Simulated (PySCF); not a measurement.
C6H7O2 (charge −1): NMR shielding calculation

- system: C6H7O2, charge −1
- method: GIAO PBE0/pcSseg-1 NMR shielding, non-relativistic, gas phase (PySCF 2.14.0)

The geometry comes from this level: GFN2-xTB. Figures and captions count atoms from 1; the log counts them from 0 in places.

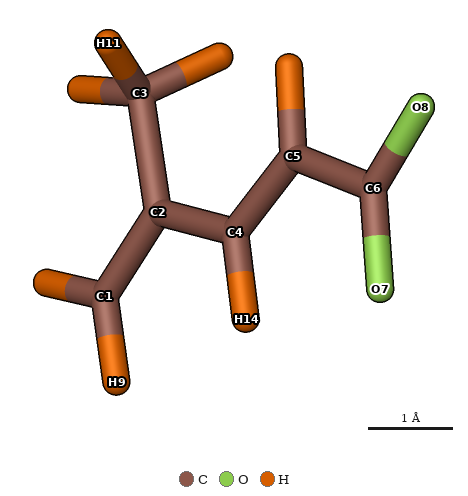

The input geometry (stick view, seen at a tilt; atoms are numbered from 1 in the order of the input). Bond lengths as drawn: C–C 1.33 to 1.55 Å, C–H 1.08 to 1.09 Å and C–O 1.24 Å.

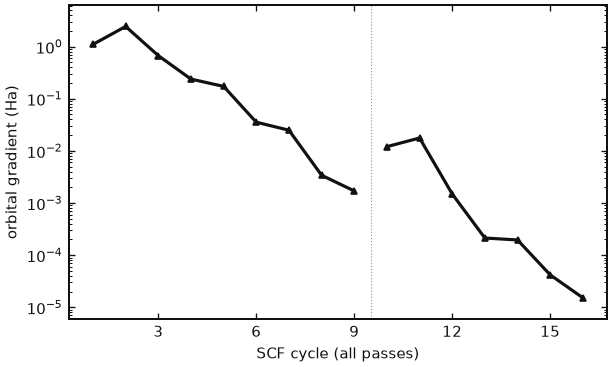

Convergence of the self-consistent field: orbital gradient against the SCF cycle. The dotted line marks the change from a coarse to the final integration grid. The first 9 cycles use a coarse grid, the final grid takes over at cycle 10, and the field converges after 16 cycles in all.

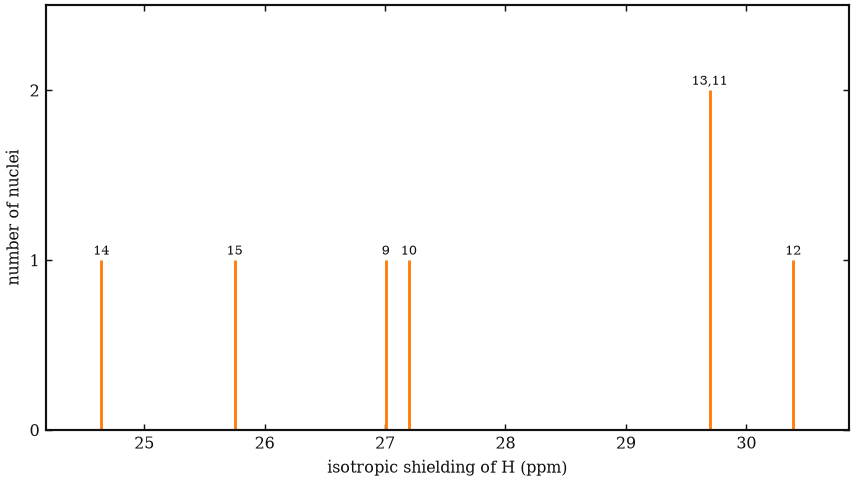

Isotropic shieldings of the hydrogen nuclei in this fixed geometry, labelled by atom number; shielding grows to the right, so chemical shift grows to the left. The least shielded is H14 (24.6 ppm), the most shielded H12 (30.4 ppm).

The input and output of the run follow.

Input file
```
{"job": {"kind": "nmr", "xc": "PBE0", "basis": "pcSseg-1"}, "charge": -1, "multiplicity": 1}
C     -1.989939    -0.479538    -0.864615
C     -1.020302    -0.062003    -0.047611
C     -1.350765     0.658181     1.229637
C      0.379413    -0.288413    -0.362808
C      1.438832     0.073092     0.360541
C      2.893113    -0.229041    -0.079222
O      3.030484    -0.832115    -1.154501
O      3.763977     0.174503     0.711011
H     -1.768877    -0.997175    -1.783207
H     -3.035897    -0.320556    -0.647993
H     -0.954507     0.108344     2.082411
H     -2.428224     0.766549     1.350654
H     -0.894964     1.647484     1.229075
H      0.579213    -0.811182    -1.291716
H      1.354030     0.599859     1.303983
```

The first line tells a small driver script what to run in PySCF; the rest is the geometry in Å.

Command:
```bash
OMP_NUM_THREADS=1 python <driver script> task.json out
```

Output
```
coarse grid: 13032 points
cycle   1  E = -382.5330042353  dE =  1.182e+00  |g| = 1.098e+00  |ddm| = 3.630e+00
cycle   2  E = -380.8372219947  dE =  1.696e+00  |g| = 2.421e+00  |ddm| = 4.489e+00
cycle   3  E = -382.6375384891  dE = -1.800e+00  |g| = 6.684e-01  |ddm| = 4.161e+00
cycle   4  E = -382.7614956774  dE = -1.240e-01  |g| = 2.372e-01  |ddm| = 7.417e-01
cycle   5  E = -382.7681163240  dE = -6.621e-03  |g| = 1.718e-01  |ddm| = 3.537e-01
cycle   6  E = -382.7758918100  dE = -7.775e-03  |g| = 3.537e-02  |ddm| = 2.213e-01
cycle   7  E = -382.7760161972  dE = -1.244e-04  |g| = 2.485e-02  |ddm| = 5.733e-02
cycle   8  E = -382.7761430246  dE = -1.268e-04  |g| = 3.399e-03  |ddm| = 2.496e-02
cycle   9  E = -382.7761448913  dE = -1.867e-06  |g| = 1.700e-03  |ddm| = 5.024e-03
final grid: 127272 points
cycle  10  E = -382.8464622386  dE = -3.596e-05  |g| = 1.201e-02  |ddm| = 4.521e-02
cycle  11  E = -382.8464310666  dE =  3.117e-05  |g| = 1.761e-02  |ddm| = 2.864e-02
cycle  12  E = -382.8464915588  dE = -6.049e-05  |g| = 1.487e-03  |ddm| = 1.860e-02
cycle  13  E = -382.8464920011  dE = -4.424e-07  |g| = 2.127e-04  |ddm| = 1.416e-03
cycle  14  E = -382.8464920044  dE = -3.295e-09  |g| = 1.954e-04  |ddm| = 4.268e-04
cycle  15  E = -382.8464920123  dE = -7.830e-09  |g| = 4.184e-05  |ddm| = 2.204e-04
cycle  16  E = -382.8464920126  dE = -3.038e-10  |g| = 1.520e-05  |ddm| = 4.995e-05
converged SCF energy = -382.8464920126

GIAO shielding tensors (ppm)
atom      isotropic    diamagn.    paramagn.     s11        s22        s33       span
  0 C       76.796     253.484    -176.688    -14.790    105.444    139.735    154.525
  1 C       31.701     260.627    -228.926    -86.099     16.151    165.053    251.152
  2 C      163.842     247.299     -83.457    150.265    156.834    184.426     34.161
  3 C       51.723     256.066    -204.343    -47.832     59.501    143.500    191.331
  4 C       32.053     257.095    -225.042    -62.192     37.293    121.059    183.251
  5 C       19.601     240.560    -220.959    -73.630     64.846     67.587    141.217
  6 O       26.805     410.004    -383.199   -181.416    -23.389    285.221    466.637
  7 O      -39.470     405.231    -444.701   -231.057   -115.647    228.295    459.352
  8 H       27.005      32.947      -5.942     25.066     25.142     30.807      5.741
  9 H       27.197      31.675      -4.478     24.836     25.632     31.125      6.289
 10 H       29.695      30.683      -0.988     25.891     28.575     34.619      8.729
 11 H       30.389      30.341       0.048     26.538     29.860     34.770      8.233
 12 H       29.694      30.836      -1.142     25.887     28.583     34.614      8.727
 13 H       24.643      34.488      -9.844     22.680     22.748     28.502      5.823
 14 H       25.750      35.459      -9.708     21.235     24.743     31.273     10.038
```

Results in brief

- outcome: converged
- total energy: −382.846492 hartree
- HOMO: −1.29 eV
- LUMO: 2.80 eV
- isotropic shielding, C: 19.6 to 163.8 ppm
- isotropic shielding, O: −39.5 to 26.8 ppm
- isotropic shielding, H: 24.6 to 30.4 ppm
- hardware: 1 CPU thread, shared host
- wall time: 20 s
- peak memory: 0.78 GiB

Hardware used: one thread of Arm Neoverse V2. The machine was shared with other jobs.
